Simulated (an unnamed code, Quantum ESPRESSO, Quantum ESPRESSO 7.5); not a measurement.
**Evanescent states of SrZrO3, cubic perovskite type, lattice constant set to 4.117 Å**

Wanted: the complex band structure of SrZrO3, cubic perovskite type, lattice constant set to 4.117 Å, as for a tunnel barrier.

Main program and level: Quantum ESPRESSO 7.5; plane-wave DFT, LDA, GBRV ultrasoft pseudopotentials (cross-check by the unnamed code with PAW datasets).

The structure was built from a prototype and need not be the compound's stable phase.

**1. Starting point**

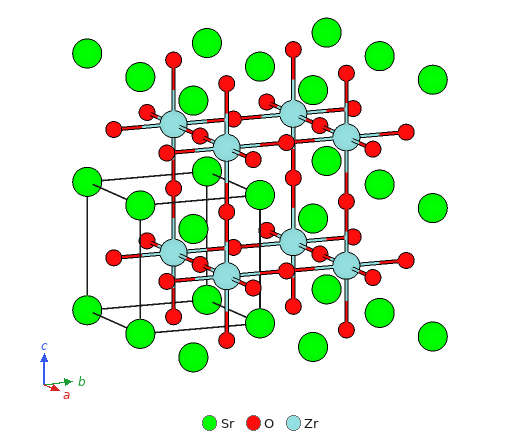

The starting structure, seen from the side, with the c axis up (strontium green, oxygen red, zirconium light teal). 2×2×2 cells are drawn. Some periodic images of atoms are drawn too.

Structure file:

```cif
data_structure
_symmetry_space_group_name_H-M 'P 1'
_symmetry_Int_Tables_number 1
_cell_length_a 4.1170
_cell_length_b 4.1170
_cell_length_c 4.1170
_cell_angle_alpha 90.000
_cell_angle_beta 90.000
_cell_angle_gamma 90.000
_cell_volume 69.78
loop_
_atom_site_label
_atom_site_type_symbol
_atom_site_fract_x
_atom_site_fract_y
_atom_site_fract_z
_atom_site_occupancy
Sr1 Sr 0.00000 0.00000 0.00000 1
O2 O 0.50000 0.50000 0.00000 1
Zr3 Zr 0.50000 0.50000 0.50000 1
O4 O 0.50000 0.00000 0.50000 1
O5 O 0.00000 0.50000 0.50000 1
```

**2. SCF with pw.x**

pwcond needs a cell whose third axis lies along the current and stands perpendicular to the other two.

Input file scf.in:

```
&control
  prefix = 'scf'
  outdir = './out'
  pseudo_dir = './pseudo'
  calculation = 'scf'
  tprnfor = .true.
/
&system
  ibrav = 0
  nat = 5
  ntyp = 3
  ecutwfc = 40
  ecutrho = 200
  occupations = 'fixed'
  nbnd = 24
/
&electrons
  conv_thr = 1e-09
  mixing_beta = 0.6
  electron_maxstep = 120
/
ATOMIC_SPECIES
  Sr  87.6200  sr_lda_v1.uspp.F.UPF
  O   15.9990  o_lda_v1.2.uspp.F.UPF
  Zr  91.2240  zr_lda_v1.uspp.F.UPF
CELL_PARAMETERS angstrom
  4.11700000000000 0.00000000000000 0.00000000000000
  0.00000000000000 4.11700000000000 0.00000000000000
  0.00000000000000 0.00000000000000 4.11700000000000
ATOMIC_POSITIONS crystal
  Sr  0.000000000000 0.000000000000 0.000000000000
  O   0.500000000000 0.500000000000 0.000000000000
  Zr  0.500000000000 0.500000000000 0.500000000000
  O   0.500000000000 0.000000000000 0.500000000000
  O   0.000000000000 0.500000000000 0.500000000000
K_POINTS automatic
  6 6 6 0 0 0
```

Launch:

```
$ OMP_NUM_THREADS=1 mpirun -n 2 pw.x -nk 2 -in scf.in > scf.out
```

Log:

```text
Program PWSCF v.7.5 starts
[citation notice left out]

     Parallel version (MPI & OpenMP), running on       2 processor cores
     Number of MPI processes:                 2
     Threads/MPI process:                     1

     MPI processes distributed on     1 nodes
[...]
Current dimensions of program PWSCF are:
     Max number of different atomic species (ntypx) = 10
     Max number of k-points (npk) =  40000
     Max angular momentum in pseudopotentials (lmaxx) =  4
     Message from routine setup:
     using ibrav=0 with symmetry is DISCOURAGED, use correct ibrav instead

     K-points division:     npool     =       2
     Subspace diagonalization in iterative solution of the eigenvalue problem:
     a serial algorithm will be used

     G-vector sticks info
     --------------------
     sticks:   dense  smooth     PW     G-vecs:    dense   smooth      PW
     Sum         973     777    241                22575    16135    2777

     Using Slab Decomposition

     bravais-lattice index     =            0
     lattice parameter (alat)  =       7.7800  a.u.
     unit-cell volume          =     470.9114 (a.u.)^3
     number of atoms/cell      =            5
     number of atomic types    =            3
     number of electrons       =        40.00
     number of Kohn-Sham states=           24
     kinetic-energy cutoff     =      40.0000  Ry
     charge density cutoff     =     200.0000  Ry
     scf convergence threshold =      1.0E-09
     mixing beta               =       0.6000
     number of iterations used =            8  plain     mixing
     Exchange-correlation= SLA  PZ   NOGX NOGC
                           (   1   1   0   0   0   0   0)

     celldm(1)=   7.780002  celldm(2)=   0.000000  celldm(3)=   0.000000
     celldm(4)=   0.000000  celldm(5)=   0.000000  celldm(6)=   0.000000

     crystal axes: (cart. coord. in units of alat)
               a(1) = (   1.000000   0.000000   0.000000 )
               a(2) = (   0.000000   1.000000   0.000000 )
               a(3) = (   0.000000   0.000000   1.000000 )

     reciprocal axes: (cart. coord. in units 2 pi/alat)
               b(1) = (  1.000000  0.000000  0.000000 )
               b(2) = (  0.000000  1.000000  0.000000 )
               b(3) = (  0.000000  0.000000  1.000000 )

     PseudoPot. # 1 for Sr read from file:
     ./pseudo/sr_lda_v1.uspp.F.UPF
     Pseudo is Ultrasoft + core correction, Zval = 10.0
     Generated by new atomic code, or converted to UPF format
     Using radial grid of  883 points,  6 beta functions with:
                l(1) =   0
                l(2) =   0
                l(3) =   1
                l(4) =   1
                l(5) =   2
                l(6) =   2
     Q(r) pseudized with  6 coefficients,  rinner =    1.400   1.400   1.400
                                                       1.400   1.400

     PseudoPot. # 2 for O  read from file:
     ./pseudo/o_lda_v1.2.uspp.F.UPF
     Pseudo is Ultrasoft + core correction, Zval =  6.0
     Generated by new atomic code, or converted to UPF format
     Using radial grid of  737 points,  5 beta functions with:
                l(1) =   0
                l(2) =   0
                l(3) =   1
                l(4) =   1
                l(5) =   2
     Q(r) pseudized with  8 coefficients,  rinner =    0.900   0.900   0.900
                                                       0.900   0.900

     PseudoPot. # 3 for Zr read from file:
     ./pseudo/zr_lda_v1.uspp.F.UPF
     Pseudo is Ultrasoft + core correction, Zval = 12.0
     Generated by new atomic code, or converted to UPF format
     Using radial grid of  887 points,  6 beta functions with:
                l(1) =   0
                l(2) =   0
                l(3) =   1
                l(4) =   1
                l(5) =   2
                l(6) =   2
     Q(r) pseudized with  6 coefficients,  rinner =    1.200   1.200   1.200
                                                       1.200   1.200

     atomic species   valence    mass     pseudopotential
     Sr               10.00    87.62000     Sr( 1.00)
     O                 6.00    15.99900     O ( 1.00)
     Zr               12.00    91.22400     Zr( 1.00)

     48 Sym. Ops., with inversion, found

   Cartesian axes

     site n.     atom                  positions (alat units)
         1        Sr     tau(   1) = (   0.0000000   0.0000000   0.0000000  )
         2        O      tau(   2) = (   0.5000000   0.5000000   0.0000000  )
         3        Zr     tau(   3) = (   0.5000000   0.5000000   0.5000000  )
         4        O      tau(   4) = (   0.5000000   0.0000000   0.5000000  )
         5        O      tau(   5) = (   0.0000000   0.5000000   0.5000000  )

     number of k points=    20
                       cart. coord. in units 2pi/alat
        k(    1) = (   0.0000000   0.0000000   0.0000000), wk =   0.0092593
        k(    2) = (   0.0000000   0.0000000   0.1666667), wk =   0.0555556
        k(    3) = (   0.0000000   0.0000000   0.3333333), wk =   0.0555556
        k(    4) = (   0.0000000   0.0000000  -0.5000000), wk =   0.0277778
        k(    5) = (   0.0000000   0.1666667   0.1666667), wk =   0.1111111
        k(    6) = (   0.0000000   0.1666667   0.3333333), wk =   0.2222222
        k(    7) = (   0.0000000   0.1666667  -0.5000000), wk =   0.1111111
        k(    8) = (   0.0000000   0.3333333   0.3333333), wk =   0.1111111
        k(    9) = (   0.0000000   0.3333333  -0.5000000), wk =   0.1111111
        k(   10) = (   0.0000000  -0.5000000  -0.5000000), wk =   0.0277778
[...]
k(   20) = (  -0.5000000  -0.5000000  -0.5000000), wk =   0.0092593

     Dense  grid:    22575 G-vectors     FFT dimensions: (  36,  36,  36)

     Smooth grid:    16135 G-vectors     FFT dimensions: (  32,  32,  32)

     Estimated max dynamical RAM per process >      61.16 MB

     Estimated total dynamical RAM >     116.80 MB

     Check: negative core charge=   -0.000003

     Initial potential from superposition of free atoms

     starting charge      39.9712, renormalised to      40.0000

     negative rho (up, down):  1.251E-01 0.000E+00
     Starting wfcs are   38 randomized atomic wfcs

     total cpu time spent up to now is        1.4 secs

     per-process dynamical memory:    53.3 Mb

     Self-consistent Calculation

     iteration #  1     ecut=    40.00 Ry     beta= 0.60
     Davidson diagonalization with overlap
     ethr =  1.00E-02,  avg # of iterations =  2.0

     negative rho (up, down):  1.278E-01 0.000E+00

     total cpu time spent up to now is        1.9 secs

     total energy              =    -266.41837311 Ry
     estimated scf accuracy    <       1.68024669 Ry

     iteration #  2     ecut=    40.00 Ry     beta= 0.60
[...]
negative rho (up, down):  1.292E-01 0.000E+00

[...]
total energy              =    -266.76722452 Ry
     estimated scf accuracy    <       2.03864433 Ry

     iteration #  3     ecut=    40.00 Ry     beta= 0.60
[...]
negative rho (up, down):  1.306E-01 0.000E+00

[...]
total energy              =    -267.15729430 Ry
     estimated scf accuracy    <       0.01527667 Ry

     iteration #  4     ecut=    40.00 Ry     beta= 0.60
[...]
negative rho (up, down):  1.320E-01 0.000E+00

[...]
total energy              =    -267.16232599 Ry
     estimated scf accuracy    <       0.01038244 Ry

     iteration #  5     ecut=    40.00 Ry     beta= 0.60
[...]
negative rho (up, down):  1.322E-01 0.000E+00

[...]
total energy              =    -267.16472699 Ry
     estimated scf accuracy    <       0.00054912 Ry

     iteration #  6     ecut=    40.00 Ry     beta= 0.60
[...]
negative rho (up, down):  1.322E-01 0.000E+00

[...]
total energy              =    -267.16486108 Ry
     estimated scf accuracy    <       0.00001225 Ry

     iteration #  7     ecut=    40.00 Ry     beta= 0.60
[...]
negative rho (up, down):  1.322E-01 0.000E+00

[...]
total energy              =    -267.16486414 Ry
     estimated scf accuracy    <       0.00000015 Ry

     iteration #  8     ecut=    40.00 Ry     beta= 0.60
[...]
negative rho (up, down):  1.322E-01 0.000E+00

[...]
total energy              =    -267.16486426 Ry
     estimated scf accuracy    <       0.00000005 Ry

     iteration #  9     ecut=    40.00 Ry     beta= 0.60
[...]
negative rho (up, down):  1.322E-01 0.000E+00

[...]
total energy              =    -267.16486427 Ry
     estimated scf accuracy    <          1.9E-09 Ry

     iteration # 10     ecut=    40.00 Ry     beta= 0.60
[...]
negative rho (up, down):  1.322E-01 0.000E+00

[...]
End of self-consistent calculation

          k = 0.0000 0.0000 0.0000 (  2007 PWs)   bands (ev):

   -37.4881 -24.0843 -15.8013 -15.8013 -15.8013  -7.2857  -6.8568  -6.8568
    -6.0732  -6.0732  -6.0732   7.2262   7.2262   7.2262   7.9832   7.9832
     7.9832   8.7743   8.7743   8.7743  12.3263  12.3263  12.3263  13.5611

          k = 0.0000 0.0000 0.1667 (  1999 PWs)   bands (ev):

   -37.4871 -24.0821 -15.8810 -15.7988 -15.7988  -7.3642  -6.8500  -6.6555
    -6.0690  -6.0690  -5.8904   6.8819   7.1535   7.1535   7.7196   7.7196
     7.7913   7.9494   8.7139   8.7139  12.4259  12.9652  12.9652  14.1133

          k = 0.0000 0.0000 0.3333 (  2012 PWs)   bands (ev):

   -37.4852 -24.0777 -16.0321 -15.7939 -15.7939  -7.5846  -6.8364  -6.0606
    -6.0606  -6.0512  -5.6204   5.8241   6.9967   6.9967   7.0300   7.2943
     7.2943   7.4545   8.6536   8.6536  12.6542  14.2540  14.2540  14.9541

          k = 0.0000 0.0000-0.5000 (  2040 PWs)   bands (ev):

   -37.4842 -24.0755 -16.1040 -15.7914 -15.7914  -7.6836  -6.8295  -6.0564
    -6.0564  -5.7060  -5.5105   5.1731   6.7809   6.9047   6.9047   7.1299
     7.1299   7.3037   8.6348   8.6348  12.7889  15.0156  15.0156  15.3943

          k = 0.0000 0.1667 0.1667 (  1995 PWs)   bands (ev):

   -37.4862 -24.0798 -15.8802 -15.8781 -15.7964  -7.3260  -6.7321  -6.7007
    -6.0639  -5.9403  -5.8254   6.5335   7.0066   7.0735   7.2301   7.5004
     7.8968   7.9450   8.2047   8.6269  13.0060  13.0935  13.3144  14.5816

          k = 0.0000 0.1667 0.3333 (  2011 PWs)   bands (ev):

   -37.4842 -24.0752 -16.0313 -15.8754 -15.7916  -7.4390  -6.7195  -6.3570
    -6.0537  -5.7383  -5.6188   5.7864   6.1130   6.9029   6.9867   7.1222
     7.3486   7.9375   8.1571   8.5423  13.2457  14.2851  14.3028  15.3616

[...]
highest occupied, lowest unoccupied level (ev):     9.0333   12.3263

!    total energy              =    -267.16486427 Ry
     estimated scf accuracy    <          1.8E-10 Ry

     The total energy is the sum of the following terms:
     one-electron contribution =     -59.58611480 Ry
     hartree contribution      =      51.76057811 Ry
     xc contribution           =     -57.77531617 Ry
     ewald contribution        =    -201.56401140 Ry

     convergence has been achieved in  10 iterations

     negative rho (up, down):  1.322E-01 0.000E+00

     Forces acting on atoms (cartesian axes, Ry/au):

     atom    1 type  1   force =     0.00000000    0.00000000    0.00000000
     atom    2 type  2   force =     0.00000000    0.00000000    0.00000000
     atom    3 type  3   force =     0.00000000    0.00000000    0.00000000
     atom    4 type  2   force =     0.00000000    0.00000000    0.00000000
     atom    5 type  2   force =     0.00000000    0.00000000    0.00000000

     Total force =     0.000000     Total SCF correction =     0.000000

[...]
=------------------------------------------------------------------------------=
   JOB DONE.
=------------------------------------------------------------------------------=
```

Elapsed: 8.4 s, on 2 MPI ranks of Intel Xeon Platinum 8488C (Sapphire Rapids), shared host; peak memory 0.22 GiB; 16 s of CPU time.

Numbers from this step:

| Property | Result |
| --- | --- |
| free energy | -3634.9632 eV |
| valence top, on the run's zero | 9.033 eV |
| conduction bottom, on the run's zero | 12.33 eV |
| gap by band count | 3.293 eV |

The program's own clock; routines nest. Time by routine:

```
     routine  wall time (s)  calls
       PWSCF           7.66      1
   electrons           6.09      1
     c_bands           4.31     10
     cegterg           3.74    100
       h_psi           2.67    437
    vloc_psi           1.98    437
        fftw           1.89  16064
    init_run           1.22      1
    sum_band            1.2     10
        newd            0.6     11
      calbec           0.51    577
      hinit0            0.5      1
     wfcinit            0.4      1
h_psi:calbec           0.37    437
```

The run needed 10 iterations to bring the estimated error under 1e-09 Ry.

(Continued in part 2 of 4.)

[Logs are printed without paths, hosts, clocks, repeated set-up lines and the standing remarks that a program may print on its own settings, such as how far it seeks lower states.]

[Hosts, paths, dates, database ids (printed as entryN), source tags and the programs' standing remarks are cut or masked in the printed files.]

[Maps of the electrostatic potential energy from the unnamed code leave out the sawtooth potential of an applied field or a dipole correction, so their vacuum need not be flat; planar profiles and work functions include it.]
